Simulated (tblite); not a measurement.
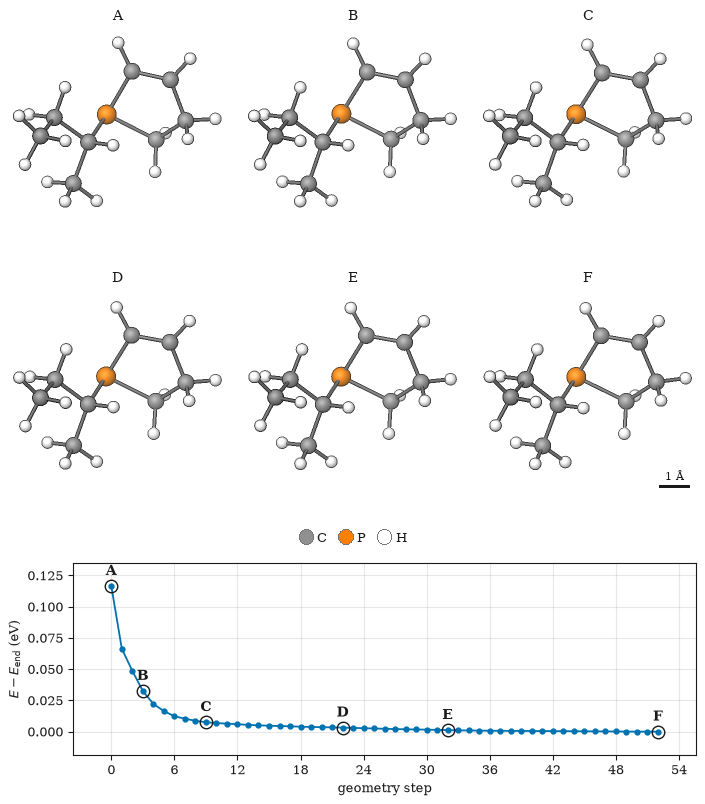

Frames of a relaxation of C$_{8}$H$_{15}$P, marked on the history of the run. The picture is a ball-and-stick view, seen at a tilt.

Method: GFN2-xTB geometry optimisation, gas phase (tblite). 

What happens along the run?

Answer. Over 52 geometry steps the energy falls by 0.117 eV. The largest move after the best rigid fit is that of an H atom, 0.15 Å. By element the largest moves are H 0.15 Å, C 0.09 Å, P 0.03 Å. Near-neighbour distances that change, for instance: C–P 1.856 → 1.825 Å, C–C 1.558 → 1.530 Å, C–C 1.341 → 1.325 Å, C–P 1.876 → 1.891 Å. Bond angles that change, for instance: P–C–H 126.0° → 121.3°, P–C–C 111.0° → 114.4°, C–P–C 100.0° → 97.6°. From step 0 to 3: an H atom moves most (0.03 Å), energy −0.084 eV. From step 3 to 9: an H atom moves most (0.05 Å), energy −0.025 eV. From step 9 to 22: an H atom moves most (0.04 Å), energy −0.004 eV. From step 22 to 32: an H atom moves most (0.05 Å), energy −0.002 eV. From step 32 to 52: an H atom moves most (0.04 Å), energy −0.001 eV.

| step | E − E(0), eV |
| --- | --- |
| 0 | 0.0000 |
| 1 | -0.0501 |
| 2 | -0.0679 |
| 3 | -0.0840 |
| 4 | -0.0943 |
| 5 | -0.1000 |
| 6 | -0.1042 |
| 7 | -0.1062 |
| 8 | -0.1078 |
| 9 | -0.1090 |
| 10 | -0.1097 |
| 12 | -0.1106 |
| 14 | -0.1115 |
| 17 | -0.1123 |
| 19 | -0.1128 |
| 21 | -0.1131 |
| 23 | -0.1135 |
| 25 | -0.1140 |
| 28 | -0.1146 |
| 30 | -0.1149 |
| 32 | -0.1153 |
| 34 | -0.1156 |
| 37 | -0.1159 |
| 39 | -0.1160 |
| 41 | -0.1161 |
| 43 | -0.1161 |
| 45 | -0.1162 |
| 48 | -0.1164 |
| 50 | -0.1165 |
| 52 | -0.1165 |
